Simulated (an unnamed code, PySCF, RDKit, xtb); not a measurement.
# CH5NO2: from the formula to a structure, part 2 of 2

Task: start from the formula CH5NO2, draw up candidate structures, narrow them down in stages, and characterise the one that lies lowest at 400 K.

xtb, the unnamed code and PySCF; isolated molecules. Earlier steps stand in the parts before.

### 11 The ranking

Energies in kcal/mol from c654a; G adds the thermal terms to the CCSD(T)/def2-TZVP energy. The columns left of the relaxed level are at the tight-binding geometries.

```csv
label,SMILES,spin,GFN2-xTB,HF/STO-3G,r2SCAN-D4/def2-SVP,B3LYP/6-31G*,HF/def2-TZVP,MP2/def2-TZVP,CCSD(T)/def2-TZVP,G,share at equilibrium,T1
c654a,NC(O)O,singlet,0.0,0.0,0.0,0.0,0.0,0.0,0.0,0.0,100.0 %,0.011
c867a,NOCO,singlet,37.6,15.5,43.5,37.7,47.0,46.9,44.2,44.0,< 0.1 %,0.011
c875b,OCNO,singlet,36.6,22.6,44.5,40.7,47.6,47.3,44.9,44.3,< 0.1 %,0.011
```

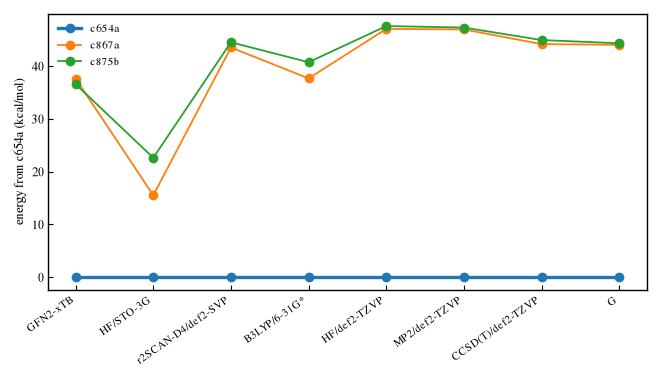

The finalists at each level, measured from c654a.

Lowest found: c654a, `NC(O)O`, a singlet of point group C1. Bond lengths: C1–N2 1.443 Å, C1–O3 1.409 Å, C1–O4 1.400 Å, N2–H5 1.017 Å, N2–H6 1.017 Å, C1–H7 1.103 Å, O3–H8 0.970 Å, O4–H9 0.975 Å. Some angles: N2–C1–O3 105.0°, N2–C1–O4 109.8°, O3–C1–O4 112.8°, C1–N2–H5 110.1°, C1–N2–H6 110.0°, N2–C1–H7 115.1°, O3–C1–H7 110.2°, O4–C1–H7 104.0°, C1–O3–H8 106.4°, C1–O4–H9 104.9°.

```xyz
9

C     0.0488    0.4174   -0.1670
N     0.2400    1.6004    0.6370
O    -1.1762   -0.1250    0.2679
O     0.0396    0.7616   -1.5245
H     0.0251    1.4000    1.6108
H     1.2067    1.9098    0.5757
H     0.8497   -0.3372   -0.0887
H    -1.3761   -0.8631   -0.3289
H    -0.5328    1.5489   -1.5798
```

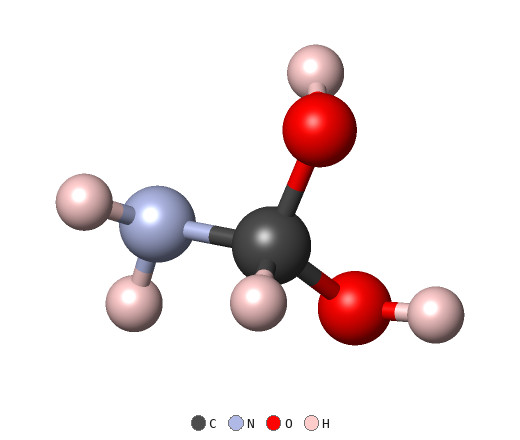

The lowest structure found, seen from a chosen angle (carbon dark grey, nitrogen light blue, oxygen red, hydrogen pink).

### 12 Density, orbitals and dipole (PBE0/def2-TZVPD)

Input file input.yaml:

```yaml
crystal:
  periodic: [false, false, false]
  atoms:
    - {symbol: C, position_ang: [0.048759, 0.417426, -0.167025]}
    - {symbol: "N", position_ang: [0.240023, 1.600364, 0.637020]}
    - {symbol: O, position_ang: [-1.176157, -0.125048, 0.267923]}
    - {symbol: O, position_ang: [0.039595, 0.761588, -1.524526]}
    - {symbol: H, position_ang: [0.025079, 1.400024, 1.610843]}
    - {symbol: H, position_ang: [1.206715, 1.909771, 0.575672]}
    - {symbol: H, position_ang: [0.849719, -0.337238, -0.088744]}
    - {symbol: H, position_ang: [-1.376136, -0.863067, -0.328928]}
    - {symbol: H, position_ang: [-0.532817, 1.548869, -1.579839]}
basis:
  gaussian:
    orbitals: def2-TZVPD
total_charge: 0
hamiltonian:
  xc: {name: PBE0}
output: {forces: true, orbitals: {seedname: orbitals}}
```

The run is started by

```console
$ dft run input.yaml --threads 1 --pin off --max-ram 2610MiB --events-out events.jsonl --progress --plain --runs-dir runs
```

The log of the run, shortened:

```text
Warning: RAYON_NUM_THREADS=1 ignored (pool sized by the plan → 1); use --threads N
Functional definition: PBE0
  name "PBE0"
[...]
976 factors; their error is unknown
[...]
mean field -6698.24358915 eV, -246.1559116688 hartree, gradient 4.2e-5 eV, S^2 0.000000; 0 other end points of the search recorded, 0 dependent functions left out
[...]
reference -6698.24362727 eV, -246.1559130696 hartree; 17, 17 occupied and 182, 182 virtual orbitals, 976 factors
Total energy: -6698.24362727 eV, -246.1559130696 hartree
Atom 0 at     0.048759     0.417426    -0.167025 Å, force    -0.116450     0.193310    -0.030377 eV/Å
Atom 1 at     0.240023     1.600364     0.637020 Å, force     0.162964    -0.329742    -0.006412 eV/Å
Atom 2 at    -1.176157    -0.125048     0.267923 Å, force     0.269781    -0.191460    -0.456090 eV/Å
Atom 3 at     0.039595     0.761588    -1.524526 Å, force    -0.342226     0.275008     0.395761 eV/Å
Atom 4 at     0.025079     1.400024     1.610843 Å, force     0.027436     0.041898    -0.201301 eV/Å
Atom 5 at     1.206715     1.909771     0.575672 Å, force    -0.210455    -0.037255     0.009118 eV/Å
Atom 6 at     0.849719    -0.337238    -0.088744 Å, force    -0.095390     0.074336     0.047107 eV/Å
Atom 7 at    -1.376136    -0.863067    -0.328928 Å, force     0.043699     0.292953     0.288600 eV/Å
Atom 8 at    -0.532817     1.548869    -1.579839 Å, force     0.260640    -0.319047    -0.046407 eV/Å
Dipole moment:     0.180347    -0.090020     0.132248 e Å
```

Wall time 16 s (1 thread of AMD EPYC (Zen 3), shared host).

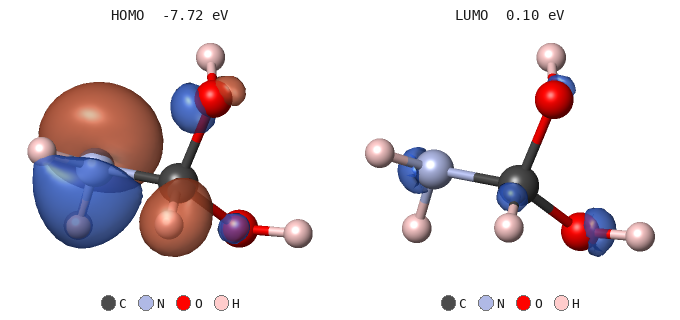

Frontier orbitals of this run, surfaces at ±0.2 Å^-3/2.

### 13 Frequencies after a tight-binding relaxation (GFN2-xTB)

Input file start.xyz:

```xyz
9
c654a
C      0.048759     0.417426    -0.167025
N      0.240023     1.600364     0.637020
O     -1.176157    -0.125048     0.267923
O      0.039595     0.761588    -1.524526
H      0.025079     1.400024     1.610843
H      1.206715     1.909771     0.575672
H      0.849719    -0.337238    -0.088744
H     -1.376136    -0.863067    -0.328928
H     -0.532817     1.548869    -1.579839
```

The run is started by

```console
$ xtb start.xyz --gfn 2 --ohess tight
```

The log of the run, shortened:

```text
* xtb version 6.7.1
[...]
          :  # basis functions                  21          :
[...]
          :  # electrons                        26          :
[...]
          :  Hamiltonian                  GFN2-xTB          :
[...]
          :  net charge                          0          :
          :  unpaired electrons                  0          :
[...]
   *** convergence criteria satisfied after 10 iterations ***
[...]
   *** GEOMETRY OPTIMIZATION CONVERGED AFTER 48 ITERATIONS ***
[...]
   *** convergence criteria satisfied after 3 iterations ***
[...]
         ::                     SUMMARY                     ::
         :::::::::::::::::::::::::::::::::::::::::::::::::::::
         :: total energy             -15.733197231990 Eh    ::
         :: gradient norm              0.000116235027 Eh/a0 ::
         :: HOMO-LUMO gap             12.230558687070 eV    ::
         ::.................................................::
         :: SCC energy               -15.846706715754 Eh    ::
         :: -> isotropic ES            0.063662167428 Eh    ::
         :: -> anisotropic ES         -0.002181617599 Eh    ::
         :: -> anisotropic XC          0.001023136907 Eh    ::
         :: -> dispersion             -0.003203044864 Eh    ::
         :: repulsion energy           0.113509483764 Eh    ::
         :: add. restraining           0.000000000000 Eh    ::
         :: total charge              -0.000000000000 e     ::
         :::::::::::::::::::::::::::::::::::::::::::::::::::::
[...]
        13        2.0000           -0.4014615             -10.9243 (HOMO)
        14                          0.0480033               1.3062 (LUMO)
[...]
molecular dipole:
                 x           y           z       tot (Debye)
 q only:       -0.152       0.151       0.120
   full:       -0.402       0.001       0.299       1.274
molecular quadrupole (traceless):
[...]
          | TOTAL ENERGY              -15.733197231990 Eh   |
          | TOTAL ENTHALPY            -15.656747779555 Eh   |
          | TOTAL FREE ENERGY         -15.689842601091 Eh   |
          | GRADIENT NORM               0.000116205062 Eh/α |
[...]
```

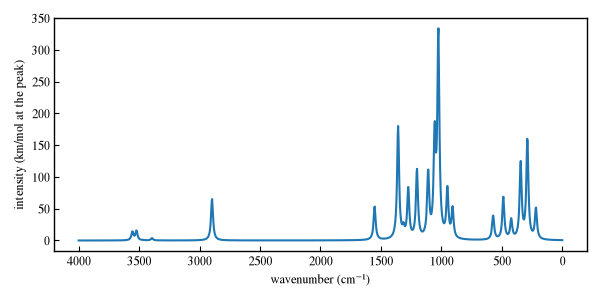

Harmonic infrared spectrum, unscaled, lines broadened by 10 cm⁻¹.

### 14 Electronic excitations (TD-PBE0/def2-SVPD)

An in-house driver calls PySCF's response routines at TD-PBE0/def2-SVPD; it has no typed input.

The log of the run:

```text
coarse grid: 7424 points
cycle   1  E = -245.7251295378  dE =  4.791e-01  |g| = 8.131e-01  |ddm| = 3.600e+00
cycle   2  E = -245.6019021875  dE =  1.232e-01  |g| = 1.157e+00  |ddm| = 2.531e+00
cycle   3  E = -245.8504682389  dE = -2.486e-01  |g| = 5.377e-02  |ddm| = 1.391e+00
cycle   4  E = -245.8508356529  dE = -3.674e-04  |g| = 3.109e-02  |ddm| = 1.390e-01
cycle   5  E = -245.8510286728  dE = -1.930e-04  |g| = 6.160e-03  |ddm| = 8.804e-02
cycle   6  E = -245.8510363769  dE = -7.704e-06  |g| = 5.100e-04  |ddm| = 9.641e-03
final grid: 71480 points
cycle   7  E = -245.8904249065  dE = -2.080e-05  |g| = 9.576e-03  |ddm| = 5.612e-02
cycle   8  E = -245.8904061407  dE =  1.877e-05  |g| = 1.384e-02  |ddm| = 3.100e-02
cycle   9  E = -245.8904426270  dE = -3.649e-05  |g| = 5.391e-04  |ddm| = 1.769e-02
cycle  10  E = -245.8904426855  dE = -5.858e-08  |g| = 1.793e-04  |ddm| = 6.935e-04
cycle  11  E = -245.8904426920  dE = -6.408e-09  |g| = 4.817e-05  |ddm| = 2.141e-04
cycle  12  E = -245.8904426923  dE = -3.471e-10  |g| = 2.308e-05  |ddm| = 6.865e-05
converged SCF energy = -245.8904426923

Static polarisability (au): isotropic 34.570, principal 32.117 34.848 36.745

Singlet excitations
state   eV       nm        f      main configurations
  1   6.9790    177.7   0.03031   H->L 0.91, H->L+1 0.08
  2   7.6568    161.9   0.01866   H-1->L 0.85
  3   7.8375    158.2   0.03274   H->L+1 0.80
  4   8.0101    154.8   0.07611   H->L+2 0.95
  5   8.3334    148.8   0.00848   H-2->L 0.61, H-1->L+2 0.17, H-1->L+1 0.10
  6   8.4978    145.9   0.03731   H->L+3 0.87
  7   8.6295    143.7   0.01167   H-1->L+2 0.71, H-2->L 0.10, H-1->L+1 0.09
  8   8.6821    142.8   0.00522   H-1->L+1 0.71, H-2->L 0.20

Triplet excitations (Tamm-Dancoff, eV): 6.6642 7.3817 7.5859
```

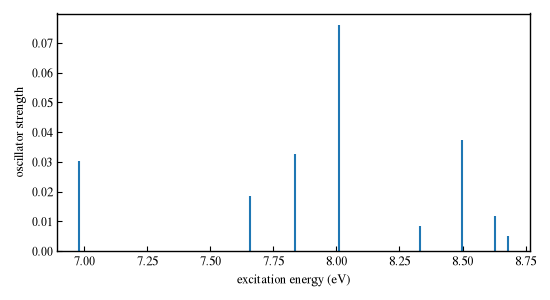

Vertical excitations as sticks.

The roots found:

```csv
excited state,energy (eV),strength
1,6.979,0.0303
2,7.657,0.0187
3,7.838,0.0327
4,8.010,0.0761
5,8.333,0.0085
6,8.498,0.0373
7,8.630,0.0117
8,8.682,0.0052
```

### 15 NMR shieldings (GIAO PBE0/pcSseg-1)

An in-house driver calls PySCF's response routines at GIAO PBE0/pcSseg-1; it has no typed input.

The log of the run:

```text
coarse grid: 7424 points
cycle   1  E = -245.8504747286  dE =  5.196e-01  |g| = 8.625e-01  |ddm| = 2.445e+00
cycle   2  E = -245.7500895983  dE =  1.004e-01  |g| = 1.161e+00  |ddm| = 1.167e+00
cycle   3  E = -245.9820360405  dE = -2.319e-01  |g| = 5.420e-02  |ddm| = 7.011e-01
cycle   4  E = -245.9824404282  dE = -4.044e-04  |g| = 2.949e-02  |ddm| = 5.018e-02
cycle   5  E = -245.9826114240  dE = -1.710e-04  |g| = 5.837e-03  |ddm| = 2.209e-02
cycle   6  E = -245.9826174748  dE = -6.051e-06  |g| = 1.658e-03  |ddm| = 4.284e-03
final grid: 71480 points
cycle   7  E = -246.0231178208  dE = -1.780e-05  |g| = 1.077e-02  |ddm| = 1.568e-02
cycle   8  E = -246.0230970760  dE =  2.074e-05  |g| = 1.526e-02  |ddm| = 1.434e-02
cycle   9  E = -246.0231380707  dE = -4.099e-05  |g| = 3.572e-04  |ddm| = 8.562e-03
cycle  10  E = -246.0231380840  dE = -1.334e-08  |g| = 2.436e-04  |ddm| = 3.448e-04
cycle  11  E = -246.0231380943  dE = -1.026e-08  |g| = 4.450e-05  |ddm| = 1.648e-04
cycle  12  E = -246.0231380946  dE = -3.112e-10  |g| = 1.582e-05  |ddm| = 3.688e-05
converged SCF energy = -246.0231380946

GIAO shielding tensors (ppm)
atom      isotropic    diamagn.    paramagn.     s11        s22        s33       span
  0 C       85.783     237.373    -151.590     59.914     97.693     99.742     39.828
  1 N      198.893     316.355    -117.462    153.066    191.522    252.090     99.024
  2 O      215.829     390.752    -174.923    149.363    228.864    269.259    119.896
  3 O      207.425     389.301    -181.877    164.689    182.051    275.534    110.845
  4 H       29.839      30.820      -0.982     23.398     27.278     38.839     15.441
  5 H       30.231      30.218       0.014     24.401     27.063     39.230     14.829
  6 H       25.678      29.476      -3.798     23.133     23.435     30.466      7.333
  7 H       29.813      31.618      -1.805     23.107     25.870     40.462     17.355
  8 H       29.659      30.455      -0.796     24.345     26.616     38.017     13.672
```

Isotropic shieldings, averaged over atoms that the bond graph makes equivalent (absolute, not shifts):

```csv
atoms,shielding (ppm)
C1,85.8
N2,198.9
"O3, O4",211.6
"H5, H6",30.03
H7,25.68
"H8, H9",29.74
```

### 16 The cation at the same geometry (PBE0/def2-TZVPD)

input.yaml, as its differences from that of step 12:

```diff
@@ -15,5 +15,7 @@
     orbitals: def2-TZVPD
-total_charge: 0
+total_charge: 1
+magnetization:
+  spin_polarized: true
+  initial_magnetization: 1
 hamiltonian:
-  xc: {name: PBE0}
-output: {forces: true, orbitals: {seedname: orbitals}}
+  xc: pbe0
```

The run is started by

```console
$ dft run input.yaml --threads 1 --pin off --max-ram 2610MiB --events-out events.jsonl --progress --plain --runs-dir runs
```

The log of the run:

```text
Warning: RAYON_NUM_THREADS=1 ignored (pool sized by the plan → 1); use --threads N
[... 2 set-up lines as earlier in the session ...]
  parameter a = 0.25
  parameter kappa = 0.804
  parameter beta = 0.06672455060314922
  exchange = (1 - a)*pbe_x(kappa = kappa, mu = beta*pi^2/3) + a*exact_x
  correlation = pbe_c(beta = beta)
976 factors; their error is unknown
mean field evaluation 1: about -6675.4373 eV, gradient 6.2e1 eV
mean field evaluation 2: about -6655.5496 eV, gradient 9.2e1 eV
mean field evaluation 4: about -6687.8840 eV, gradient 5.9e0 eV
mean field evaluation 8: about -6688.0388 eV, gradient 2.7e-1 eV
mean field evaluation 16: about -6688.0410 eV, gradient 1.6e-2 eV
mean field evaluation 32: about -6688.0410 eV, gradient 3.6e-5 eV
mean field -6688.04097864 eV, -245.7809726480 hartree, gradient 1.6e-5 eV, S^2 0.755955; 4 other end points of the search recorded, 0 dependent functions left out
reference -6688.04101285 eV, -245.7809739054 hartree; 17, 16 occupied and 182, 183 virtual orbitals, 976 factors
Total energy: -6688.04101285 eV, -245.7809739054 hartree
```

Wall time 52 s (1 thread of AMD EPYC (Zen 3), shared host).

Difference from the parent: 10.20 eV.

### 17 The anion at the same geometry (PBE0/def2-TZVPD)

Input file input.yaml:

```yaml
basis:
  gaussian: {orbitals: def2-TZVPD}
crystal:
  periodic: [false, false, false]
  atoms:
    - {symbol: C, position_ang: [0.048759, 0.417426, -0.167025]}
    - {symbol: N, position_ang: [0.240023, 1.600364, 0.637020]}
    - {symbol: O, position_ang: [-1.176157, -0.125048, 0.267923]}
    - {symbol: O, position_ang: [0.039595, 0.761588, -1.524526]}
    - {symbol: H, position_ang: [0.025079, 1.400024, 1.610843]}
    - {symbol: H, position_ang: [1.206715, 1.909771, 0.575672]}
    - {symbol: H, position_ang: [0.849719, -0.337238, -0.088744]}
    - {symbol: H, position_ang: [-1.376136, -0.863067, -0.328928]}
    - {symbol: H, position_ang: [-0.532817, 1.548869, -1.579839]}
total_charge: -1
magnetization: {spin_polarized: true, initial_magnetization: 1}
hamiltonian: {xc: pbe0}
scf: {lower_state_search: "off"}
```

The run is started by

```console
$ dft run input.yaml --threads 1 --pin off --max-ram 2610MiB --events-out events.jsonl --progress --plain --runs-dir runs
```

The log of the run, shortened:

```text
Warning: RAYON_NUM_THREADS=1 ignored (pool sized by the plan → 1); use --threads N
[... 2 set-up lines as earlier in the session ...]
[...]
976 factors; their error is unknown
[...]
a density is far from that of the atoms, so the factors are made again for it
1446 factors; integrals over basis functions are off by at most 1.1e-3 eV
mean field -6697.22290294 eV, -246.1184021422 hartree, gradient 3.4e-6 eV, S^2 0.750282; 0 other end points of the search recorded, 0 dependent functions left out
reference -6697.22292883 eV, -246.1184030938 hartree; 18, 17 occupied and 181, 182 virtual orbitals, 1446 factors
Total energy: -6697.22292883 eV, -246.1184030938 hartree
Checks for a lower state left out: stability, starts, cluster_reference, orbital_swaps, neighbouring_geometries, increment
```

Run time: 43 s. Hardware: 1 thread of AMD EPYC (Zen 3), shared host; peak memory 0.5 GiB.

Parent less the species with the added electron: -1.02 eV. The extra electron isn't bound at this geometry, so the number measures the basis, not the molecule.

### 18 The triplet at the same geometry (PBE0/def2-TZVPD)

Input file input.yaml:

```yaml
crystal:
  periodic: [false, false, false]
  atoms:
    - {symbol: C, position_ang: [0.048759, 0.417426, -0.167025]}
    - {symbol: "N", position_ang: [0.240023, 1.600364, 0.637020]}
    - {symbol: O, position_ang: [-1.176157, -0.125048, 0.267923]}
    - {symbol: O, position_ang: [0.039595, 0.761588, -1.524526]}
    - {symbol: H, position_ang: [0.025079, 1.400024, 1.610843]}
    - {symbol: H, position_ang: [1.206715, 1.909771, 0.575672]}
    - {symbol: H, position_ang: [0.849719, -0.337238, -0.088744]}
    - {symbol: H, position_ang: [-1.376136, -0.863067, -0.328928]}
    - {symbol: H, position_ang: [-0.532817, 1.548869, -1.579839]}
basis:
  gaussian:
    orbitals: def2-TZVPD
hamiltonian:
  xc: {name: PBE0}
magnetization:
  spin_polarized: true
  initial_magnetization: 2
```

The run is started by

```console
$ dft run input.yaml --threads 1 --pin off --max-ram 2610MiB --events-out events.jsonl --progress --plain --runs-dir runs
```

The log of the run, shortened:

```text
Warning: RAYON_NUM_THREADS=1 ignored (pool sized by the plan → 1); use --threads N
[... 7 set-up lines as earlier in the session ...]
976 factors; their error is unknown
mean field evaluation 1: about -6685.7771 eV, gradient 4.1e1 eV
mean field evaluation 2: about -6679.1330 eV, gradient 6.0e1 eV
mean field evaluation 4: about -6691.5942 eV, gradient 4.5e0 eV
mean field evaluation 8: about -6691.8284 eV, gradient 5.0e-1 eV
mean field evaluation 16: about -6691.8267 eV, gradient 2.8e-3 eV
mean field evaluation 32: about -6690.3695 eV, gradient 1.3e1 eV
mean field -6691.82670293 eV, -245.9200954496 hartree, gradient 2.1e-5 eV, S^2 2.004424; 4 other end points of the search recorded, 0 dependent functions left out
reference -6691.82673803 eV, -245.9200967395 hartree; 18, 16 occupied and 181, 183 virtual orbitals, 976 factors
Total energy: -6691.82673803 eV, -245.9200967395 hartree
```

It took 46 s on 1 thread of AMD EPYC (Zen 3), shared host; peak memory 0.45 GiB.

It lies 6.42 eV above the singlet.

### 19 Stability of the closed-shell solution (PBE0/def2-SVP)

start.xyz, as its differences from that of step 13:

```diff
@@ -1,3 +1,3 @@
 9
-c654a
+CH5NO2
 C      0.048759     0.417426    -0.167025
```

Input file calc.py:

```python
# NC(O)O
from pyscf import gto, dft

mol = gto.Mole()
mol.atom = 'start.xyz'
mol.charge = 0
mol.basis = 'def2-svp'
mol.verbose = 3
mol.spin = 0
mol.max_memory = 1860
mol.build()

ks = dft.RKS(mol, xc='pbe0')
ks = ks.density_fit(auxbasis='def2-universal-jkfit')
ks.max_cycle = 100
ks.grids.level = 3
ks.kernel()
if not ks.converged:
    ks = ks.newton().run(ks.mo_coeff, ks.mo_occ)

etot = ks.e_tot
print(f'total energy: {etot:.8f} hartree')
mo_i, mo_e, stable_i, stable_e = ks.stability(internal=True, external=True, return_status=True)
print('stable: internal', stable_i, 'external', stable_e)
```

The run is started by

```console
$ OMP_NUM_THREADS=1 python calc.py
```

The log of the run:

```text
converged SCF energy = -245.860260331171
total energy: -245.86026033 hartree
<class 'pyscf.df.df_jk.DFRKS'> wavefunction is stable in the internal stability analysis
<class 'pyscf.df.df_jk.DFRKS'> wavefunction is stable in the real -> complex stability analysis
<class 'pyscf.df.df_jk.DFRKS'> wavefunction is stable in the RHF/RKS -> UHF/UKS stability analysis
stable: internal True external True
```

### 20 What came out

The summary covers parts 1 to 2.

```
                                               quantity                                                                    value
                                 lowest structure found                                                      NC(O)O, singlet, C1
                                          next finalist                                 NOCO, singlet, 44.0 kcal/mol higher in G
              share at equilibrium, among the finalists                                                                  100.0 %
                                                 funnel  19 starts, 18 minima at GFN2-xTB, 9 screening runs, 3 relaxed, 3 ranked
harmonic wavenumbers, lowest and highest (B3LYP/6-31G*)                                                        196 and 3754 cm⁻¹
                    rotational constants, same geometry                                              0.3203, 0.3132, 0.1769 cm⁻¹
                        dipole moment (PBE0/def2-TZVPD)                                                                   1.16 D
                          HOMO energy (PBE0/def2-TZVPD)                                                                 -7.72 eV
                          LUMO energy (PBE0/def2-TZVPD)                                                                  0.10 eV
                        HOMO–LUMO gap (PBE0/def2-TZVPD)                                                                  7.82 eV
                  lowest excitation (TD-PBE0/def2-SVPD)                                                      6.98 eV (f = 0.030)
           strongest of the states computed, same level                                                      8.01 eV (f = 0.076)
    lowest triplet excitation, same level, Tamm-Dancoff                                                                  6.66 eV
                             vertical ionisation energy                                                                 10.20 eV
                             vertical electron affinity                       -1.02 eV (unbound: the value depends on the basis)
                          vertical triplet less singlet                                                                 +6.42 eV
```

What this shows: The lowest structure found is `NC(O)O`. Among the finalists first place is clear (44.0 kcal/mol); structures outside the list aren't covered. GFN2-xTB, HF/STO-3G, r2SCAN-D4/def2-SVP, B3LYP/6-31G*, HF/def2-TZVP and MP2/def2-TZVP already put its bonding pattern lowest among the structures in one piece. Lowest found is not proven lowest: the search is finite, and each finalist counts with one conformer. Patterns outside the rules of the enumeration were met only by chance. The lowest isomer need not be the one that is made and kept in a bottle, which depends on barriers.
